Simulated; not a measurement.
**Al(100) / 3 × (3 Pd(100), 3 Al(100)) / Al(100): do interface resistances add?**

Aim: resistance against the number of bilayers, first Al(100) / 3 × (3 Pd(100), 3 Al(100)) / Al(100).

Main program and level: unnamed code; plane-wave DFT, PBE, PAW files; ballistic transport by layer matching (Landauer), zero bias; PAW set soft_1.

## Step 1: The structure

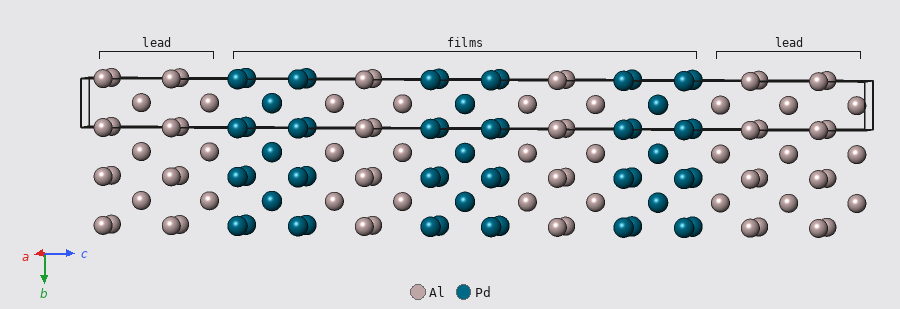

The starting structure, seen from the side, with the c axis across the page (aluminium light grey, palladium blue). 1×3×1 cells are drawn. Some periodic images of atoms are drawn too.

The cell holds 24 atoms: 15 Al and 9 Pd. Its edges and angles: a = 2.862 Å, b = 2.862 Å, c = 46.523 Å, α = 90.0°, β = 90.0°, γ = 90.0°. It derives from Al and Pd. Regions: lead, 9 atoms (9 Al); films, 15 atoms (9 Pd and 6 Al). The structure is stacked along c, and the current runs across the ab planes.

## Step 2: With 3 films

The film is laid into the lead at the lead's in-plane lattice, and the cell closes on the lead's own image. The mesh across the current, 26×26, is finer than the density's, because channels open and close sharply across the zone. Energies from -1 to 1 eV in steps of 0.036 eV cover the slope of the Fermi function at 300 K, so the program can form a conductance.

input.yaml

```yaml
crystal:
  lattice:
    - [2.862347037, 0.0, 0.0]
    - [0.0, 2.862347037, 0.0]
    - [0.0, 0.0, 46.5226926149]
  atoms:
    - { symbol: Al, position: [0.0, 0.0, 0.021752664] }
    - { symbol: Al, position: [0.5, 0.5, 0.0652579919] }
    - { symbol: Al, position: [0.0, 0.0, 0.1087633199] }
    - { symbol: Al, position: [0.5, 0.5, 0.1522686479] }
    - { symbol: Pd, position: [0.0, 0.0, 0.1933224274] }
    - { symbol: Pd, position: [0.5, 0.5, 0.2319246586] }
    - { symbol: Pd, position: [0.0, 0.0, 0.2705268898] }
    - { symbol: Al, position: [0.5, 0.5, 0.3115806694] }
    - { symbol: Al, position: [0.0, 0.0, 0.3550859973] }
    - { symbol: Al, position: [0.5, 0.5, 0.3985913253] }
    - { symbol: Pd, position: [0.0, 0.0, 0.4396451048] }
    - { symbol: Pd, position: [0.5, 0.5, 0.478247336] }
    - { symbol: Pd, position: [0.0, 0.0, 0.5168495672] }
    - { symbol: Al, position: [0.5, 0.5, 0.5579033468] }
    - { symbol: Al, position: [0.0, 0.0, 0.6014086747] }
    - { symbol: Al, position: [0.5, 0.5, 0.6449140027] }
    - { symbol: Pd, position: [0.0, 0.0, 0.6859677823] }
    - { symbol: Pd, position: [0.5, 0.5, 0.7245700134] }
    - { symbol: Pd, position: [0.0, 0.0, 0.7631722446] }
    - { symbol: Al, position: [0.5, 0.5, 0.8042260242] }
    - { symbol: Al, position: [0.0, 0.0, 0.8477313521] }
    - { symbol: Al, position: [0.5, 0.5, 0.8912366801] }
    - { symbol: Al, position: [0.0, 0.0, 0.9347420081] }
    - { symbol: Al, position: [0.5, 0.5, 0.978247336] }
kpoints:
  mp_grid: { grid: [13, 13, 1] }
hamiltonian:
  xc: pbe
  pseudopotentials: { kind: paw, paw: { folder: soft_1 } }
scf:
  occupations: { method: fermi_dirac, width: 0.1 }
output:
  transmission: { leads: [[0, 1]], kmesh: [26, 26], e_range: [-1.0, 1.0], de: 0.036 }
  write_potential: true
  write_density: true
  volumetric_format: npy
  elf: true
```

Launch:

```
> dft run input.yaml --threads 4 --pin off --max-ram 8192MiB --backend cpu --events-out ev --progress --plain --runs-dir out
```

Numbers of over 12 decimals in the logs are rounded to 6 here.

What it wrote:

```text
Engine: dft, aarch64-unknown-linux-gnu
Pseudopotentials: kind: paw
Pseudopotential: Al, paw, valence charge 3, recommended cutoff 420 eV (normal), soft_1/Al.paw
Pseudopotential: Pd, paw, valence charge 18, recommended cutoff 420 eV (normal), soft_1/Pd.paw
Functional definition: PBE
  parameter kappa = 0.804
  parameter beta = 0.066725
  exchange = pbe_x(kappa = kappa, mu = beta*pi^2/3)
  correlation = pbe_c(beta = beta)
Crystal: 24 atoms, lattice volume = 381.162 Å³
Basis set: ecut = 420 eV, 7463 PW (Γ)
Bands: 128, of which v1, the nominal top of the filled ones, is band 104 counted from 1 (103 counted from 0)
Symmetry: 16 space group operations
Space group: P4/mmm (ITA 123), of the structure as read, at distance tolerance 7.3e-5 Å
k-points: 28 of 169
Non-local potential: Al, projectors of the file, l = 0: 2, l = 1: 2, l = 2: 1
Non-local potential: Pd, projectors of the file, l = 0: 2, l = 1: 2, l = 2: 2, l = 3: 1
PAW form: soft (Blöchl's): semilocal exchange-correlation on the pseudo side does not see the compensation charge
PAW one-centre angular grid: Al, 110 points (default); XC on 64 Gauss nodes
PAW one-centre angular grid: Pd, 590 points (default); XC on 64 Gauss nodes
Initial density: superposition of atomic densities (chi_scale 0.1, normalization cell, long waves of neutral atoms (reshape's long-wave potential 23.62 eV rms, cloud 2.60 Å wide))
Initial wavefunctions: pseudopotential atomic-orbital guess
Functional: x = pbe(κ = 0.804, μ = 0.219515), c = pbe(β = 0.066725)
SCF iter   1: F=—  HF=-70911.831707 eV  |F-HF|=—  |Δ(HF+E_count)|=         —  Δρ=3.20e-1  dr2=7.38e3  ethr=3.10e-3  ⟨swp⟩=7.5  Hψ=15904  notcnv=0
preconditioner: auto → Kerker (q_TF=auto, 2.464 Å⁻¹)  [metal: Δε(μ)=0.012 eV  Ē_g=5.554 eV  σ=0.100 eV  W_gap=0.03  n_scr=104 (ndim 8)  ℏωp=22.1 eV  f_vac=0.000  D(μ)=20.34/eV (n_scr^D=190)]
SCF iter   2: F=—  HF=-70838.547801 eV  |F-HF|=—  |Δ(HF+E_count)|=    7.33e1  Δρ=1.12e-1  dr2=1.37e3  ethr=3.10e-3  ⟨swp⟩=4.5  Hψ=9069  notcnv=0  defer=10
SCF iter   3: F=—  HF=-70825.070327 eV  |F-HF|=—  |Δ(HF+E_count)|=    1.35e1  Δρ=2.88e-2  dr2=2.56e1  ethr=3.10e-3  ⟨swp⟩=4.2  Hψ=7094  notcnv=0  defer=70
SCF iter   4: F=—  HF=-70824.164664 eV  |F-HF|=—  |Δ(HF+E_count)|=   9.06e-1  Δρ=1.56e-2  dr2=1.32e1  ethr=3.10e-3  ⟨swp⟩=2.9  Hψ=7147  notcnv=0  defer=116
SCF iter   5: F=—  HF=-70823.995721 eV  |F-HF|=—  |Δ(HF+E_count)|=   1.69e-1  Δρ=2.41e-3  dr2=9.99e-1  ethr=3.10e-3  ⟨swp⟩=1.4  Hψ=3495  notcnv=0  defer=116
SCF iter   6: F=—  HF=-70823.982694 eV  |F-HF|=—  |Δ(HF+E_count)|=   1.30e-2  Δρ=6.84e-4  dr2=2.71e-2  ethr=4.83e-4  ⟨swp⟩=1.5  Hψ=4121  notcnv=0  defer=155
SCF iter   7: F=—  HF=-70823.982035 eV  |F-HF|=—  |Δ(HF+E_count)|=   6.58e-4  Δρ=1.85e-4  dr2=1.27e-3  ethr=1.31e-5  ⟨swp⟩=1.0  Hψ=3445  notcnv=0  defer=154
SCF iter   8: F=—  HF=-70823.982029 eV  |F-HF|=—  |Δ(HF+E_count)|=   6.49e-6  Δρ=6.55e-5  dr2=4.72e-5  ethr=6.13e-7  ⟨swp⟩=1.3  Hψ=3626  notcnv=0  defer=154
SCF iter   9: F=—  HF=-70823.981896 eV  |F-HF|=—  |Δ(HF+E_count)|=   1.33e-4  Δρ=2.97e-5  dr2=3.67e-5  ethr=2.28e-8  ⟨swp⟩=2.2  Hψ=5121  notcnv=0  defer=154
SCF iter  10: F=—  HF=-70823.981896 eV  |F-HF|=—  |Δ(HF+E_count)|=   4.55e-7  Δρ=6.80e-6  dr2=5.50e-6  ethr=1.77e-8  ⟨swp⟩=1.0  Hψ=3425  notcnv=0  defer=154
SCF iter  11: F=—  HF=-70823.981896 eV  |F-HF|=—  |Δ(HF+E_count)|=   4.40e-8  Δρ=1.73e-6  dr2=1.66e-7  ethr=2.66e-9  ⟨swp⟩=1.0  Hψ=3425  notcnv=0  defer=154
SCF iter  12: F=-70823.981896 eV  HF=-70823.981896 eV  |F-HF|=3.14e-9  |Δ(HF+E_count)|=   1.11e-9  Δρ=4.29e-7  dr2=3.41e-9  ethr=4.83e-11  ⟨swp⟩=11.4  Hψ=12645  notcnv=0
SCF 1 converged in 12 iterations: F = -70823.981896 eV  dr2 = 3.41e-9
  greatest PAW one-centre occupation: 0.999 electrons in one spin orbital (limit 2), on the Pd atom at site 11 (counted from 0), in its partial waves of l = 0
transmission: 695 of 6930 steps passed
transmission: 1386 of 6930 steps passed
[...]
transmission: 6930 of 6930 steps passed
SCF converged after 12 iterations
Free energy (F): -70823.981896 eV
Harris-Foulkes:  -70823.981896 eV  (|F-HF|=3.14e-9)
Internal energy: -70823.566788 eV  (E = F + TS)
E sigma→0 (E₀):  -70823.774342 eV
Entropy (-TS):   -0.415107 eV (-17.296 meV/atom)
Fermi energy:    12.009595 eV
--- Per-component energies (eV) ---
  E_band       = -2171.582090
  E_kinetic    = 4378.660982
  E_local      = -196102.454032  (includes V_loc(G=0)·N_el)
  E_nonlocal   = 3482.382062
  E_hartree    = 95990.054134
  E_xc         = -1813.984770
  E_vxc        = -2017.091419  (∫ρ·V_xc dr)
  E_paw        = -41339.021196  (= ΣΔE_a)
  E_vpaw       = -3893.193810  (= ΣTr[D̂ρ^β])
  E_aug_tail   = 0.002054  (compensation charges beyond the density's cutoff)
  E_ewald      = 64580.793978
  E_smearing   = -0.415107  (= −TS)
  E_closure    = -0.000000  (closes the sum)
  Σ components = -70823.981896   (vs F -70823.981896, Δ=0.00e0)
--- Band table (eV; the first three rows and the last of 28) ---
  k-point 0: bands = [... 100 lower, 11.6426, 11.6426, 11.6959, 12.2862, 13.1142, 13.1303, 14.3203, 15.3818, ... 20 higher]
  k-point 1: bands = [... 100 lower, 11.5873, 11.5873, 11.8805, 12.6141, 13.4168, 13.4297, 14.5323, 15.5024, ... 20 higher]
  k-point 2: bands = [... 100 lower, 11.6917, 11.6917, 12.2369, 13.0662, 13.4155, 13.6622, 13.8978, 13.9675, ... 20 higher]
  k-point 27: bands = [... 100 lower, 11.8195, 11.8769, 11.8826, 11.9165, 12.1283, 12.1868, 12.2364, 12.2608, ... 20 higher]
--- Transmission ---
  basis      : 69 plane waves across, 66 finite elements along
  points     : 105, standing for a mesh of 26 x 26
  filling    : by the input's occupations and mesh, since the crystals that have channels conduct as metals do. If one of these is a semiconductor, that mesh has misplaced its level
  energies   : 56 from -1.000000 to 0.980000 eV about the Fermi level, 0.036000 eV apart; the leads are filled to 0.000000 eV, and channels, transmission and decay are at 0.008000 eV
  crystal 0  : Al1, at the sites [0, 1], period 2.0240 Å, over 18.22 Å; its Hamiltonian steps by up to 33.4 meV: too much for a lead, lay more layers or, if its atoms are ordered, name the step of that order
    offset         : up to 0.0000 Å between an atom of the period and one for which it stands
    filled         : 16.6 meV under the level at which it is neutral
    channels       : 1.628698e0 a spin
    conductance    : 1.5307e15 S/m² at 300 K; may be off by some 0.0 % by where its bands' edges are placed, 5.4 % from the k-mesh, 0.1 % from the distance to neutral
    slowest decay  : 0.0268 /Å at (0.5000, 0.4615)
  junction   : crystal 0 to crystal 0, -0.70 to 43.80 Å
    transmission   : 2.725201e-1 a spin
    conductance    : 2.5528e14 S/m² at 300 K (2.5596e14 on every other point, 2.5521e14 on every other energy)
    error estimate : 0.0 % from the energy spacing and 0.0 % from band edges of the leads and from resonances (wavevectors taken as independent; lower de), 15.3 % from the k-mesh, 52.1 % from the steps of its leads' Hamiltonians or their offsets (lay more layers), 0.1 % from the distance to neutral
    resistance     : 3.2640e-3 Ω µm² beyond half of each lead's own
```

Elapsed: 4.7 min, on 4 threads of Arm Neoverse V1, shared host; peak memory 1.7 GiB.

Reading the cycles: dr2 is the Hartree energy of the density residual (eV), the measure of convergence; HF is the Harris–Foulkes estimate of the energy, which meets the free energy F at convergence.

This step gave:

```yaml
free_energy: -70823.9819 eV
energy_at_zero_smearing: -70823.7743 eV
fermi_energy: 12.01 eV
cell_area: 8.193 Å²
step_of_the_lead_s_potential: 33.4 meV
ballistic_conductance_of_the_lead: 1.53e15 S/m²
estimated_errors_of_the_lead_s_conductance: 0, 5.4, 0.1 % (band edges, k-mesh, distance from neutral)
lead_conductance_per_cell: 1.619 G₀
conductance_of_the_junction: 2.55e14 S/m²
junction_conductance_per_cell: 0.2699 G₀
estimated_errors_of_the_junction_s_conductance: 0, 0, 15.3, 52.1, 0.1 % (energy step, band edges, k-mesh, leads' steps, distance from neutral)
area_resistance_that_the_stack_adds_contact_term_taken_off_spin_by_spin: 3.264 fΩ m²
```

Per spin. Table of transmission, zone mean by energy, zero at the Fermi level:

```tsv
energy (eV)	transmission, zone mean
-1.000	0.523
-0.964	0.538
-0.892	0.497
-0.784	0.445
-0.712	0.357
-0.604	0.289
-0.496	0.232
-0.388	0.176
-0.316	0.237
-0.208	0.288
-0.100	0.263
0.008	0.273
0.116	0.247
0.188	0.277
0.260	0.311
0.296	0.271
0.404	0.316
0.512	0.340
0.584	0.302
0.656	0.365
0.692	0.315
0.800	0.364
0.908	0.361
```

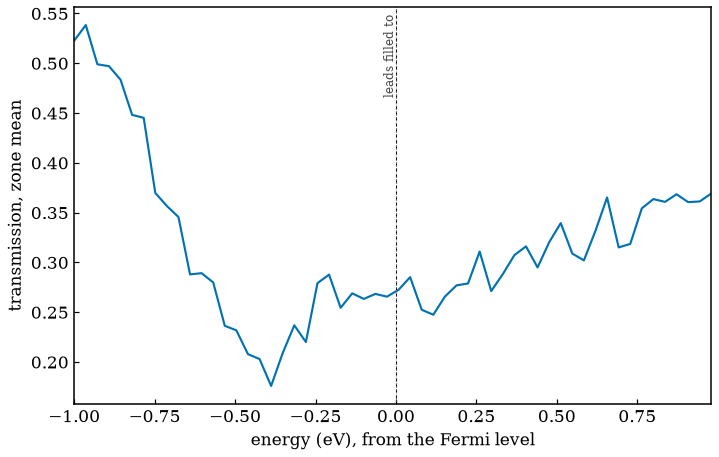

Transmission, zone mean against energy.

Per spin. Open channels, zone mean, lead against energy, zero at the Fermi level:

```tsv
energy (eV)	open channels, zone mean, lead
-1.000	1.54
-0.892	1.58
-0.784	1.55
-0.640	1.55
-0.532	1.54
-0.424	1.53
-0.316	1.55
-0.172	1.61
-0.064	1.59
0.008	1.63
0.044	1.63
0.152	1.66
0.296	1.71
0.404	1.77
0.512	1.77
0.620	1.77
0.764	1.76
0.872	1.80
0.980	1.84
```

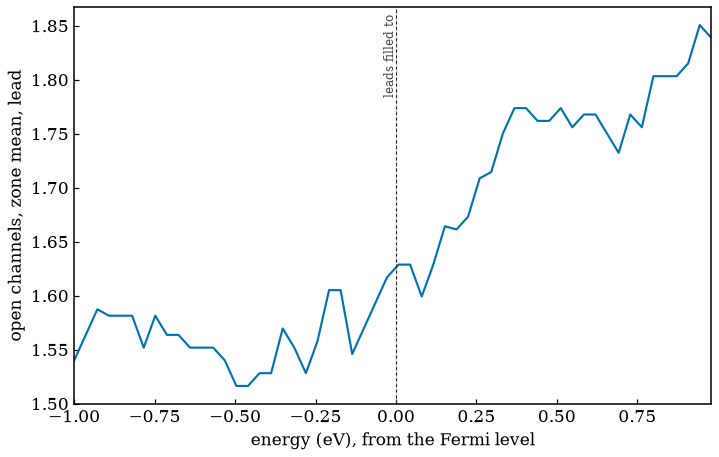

Open channels, zone mean, lead against energy.

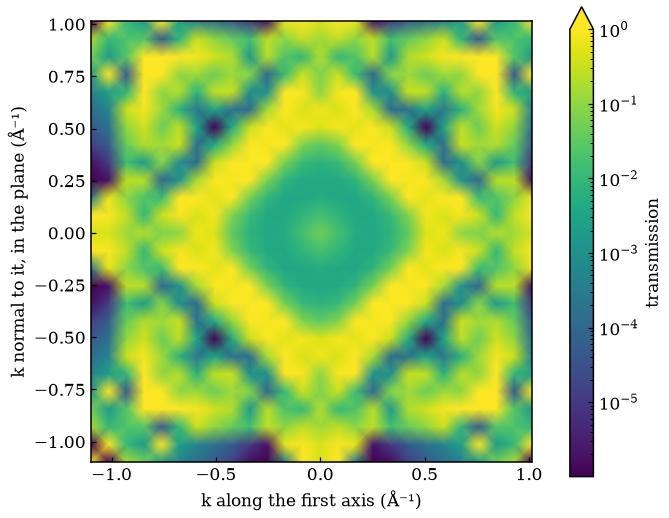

Transmission over k1 and k2. At 0.0080 eV from the Fermi level.

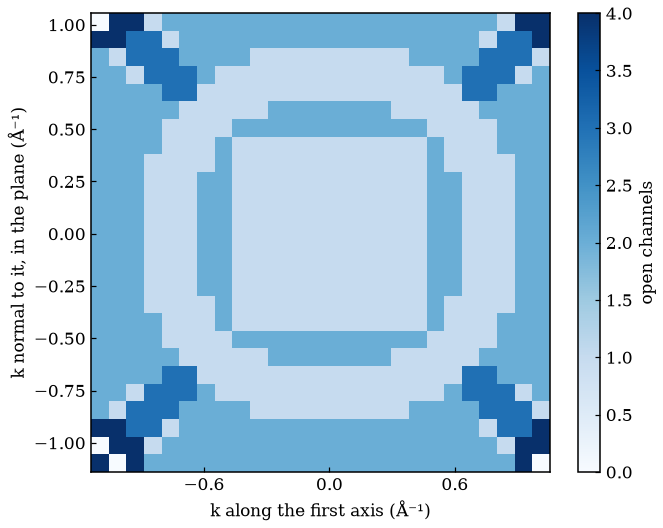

Open channels over k1 and k2. At 0.0080 eV from the Fermi level.

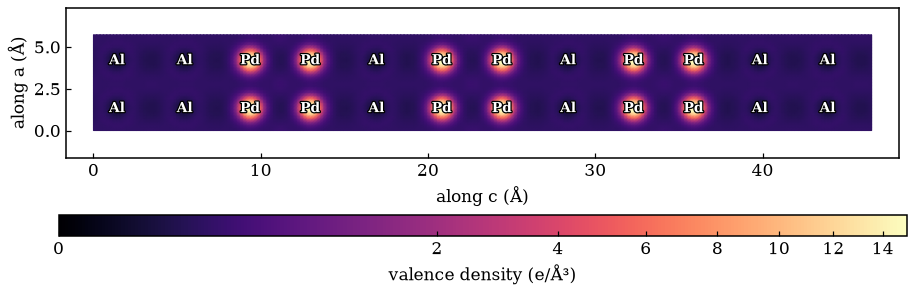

Valence density in the ca plane at fractional y = 0.000, with atoms of Al and Pd within 0.2 Å of it. It is the smooth field of the valence electrons, not physical close to the nuclei. The map starts off the cell's origin, so that atoms lie inside it. The colour scale is stretched toward low values.

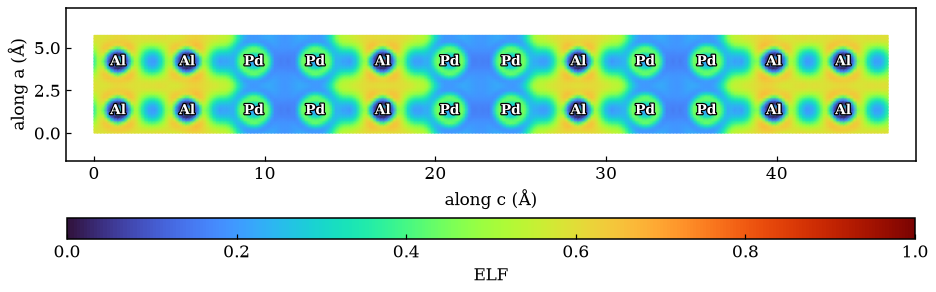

ELF in the ca plane at fractional y = 0.000, with atoms of Al and Pd within 0.2 Å of it. It is the smooth field of the valence electrons, not physical close to the nuclei. The map starts off the cell's origin, so that atoms lie inside it.

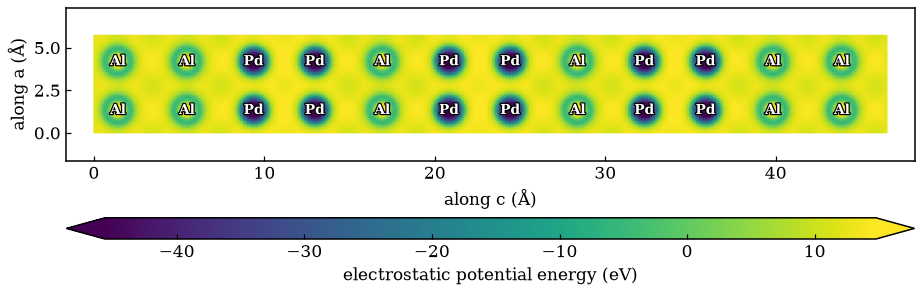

Electrostatic potential energy in the ca plane at fractional y = 0.000, with atoms of Al and Pd within 0.2 Å of it. With pseudopotentials it is smooth inside the atoms' cores, unlike the true potential. The map starts off the cell's origin, so that atoms lie inside it.

The lead's potential steps by 33 meV from period to period, which the log calls too much for a lead. The program estimates the junction's conductance to 15 % from the k-mesh, 0.1 % from the leads' distance from neutral and 52 % from their steps; more lead layers would test the latter.

By hand: 1/G − 1/G_lead = 1/0.2553 − 1/1.531 = 3.26 fΩ m² with G in 10¹⁵ S/m².

[end of part 1 of 2]

[Logs are printed without paths, hosts, clocks, repeated set-up lines and the standing remarks that a program may print on its own settings, such as how far it seeks lower states.]

[Hosts, paths, dates, database ids (printed as entryN), source tags and the programs' standing remarks are cut or masked in the printed files.]
